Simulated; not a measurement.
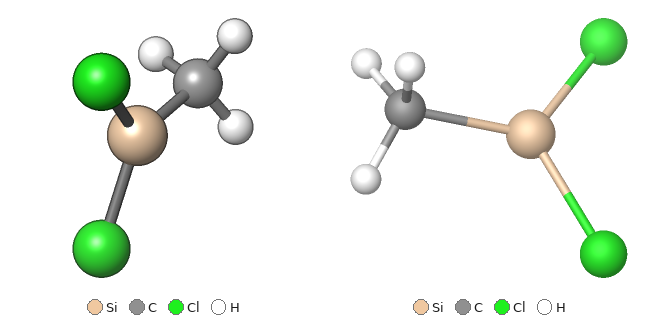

Figure made from data computed with an electronic-structure code.

Both panels show the same species.

State: charge +1, singlet.

Describe the molecule.

Formula CH₃Cl₂Si⁺. The point group is Cs. Coordination: 1 Si trigonal planar; 1 C tetrahedral.

The run behind this (7 atoms in its input) took 5.5 s of wall time on 2 threads of Arm Neoverse V2. The host was shared, and the program was a development build.
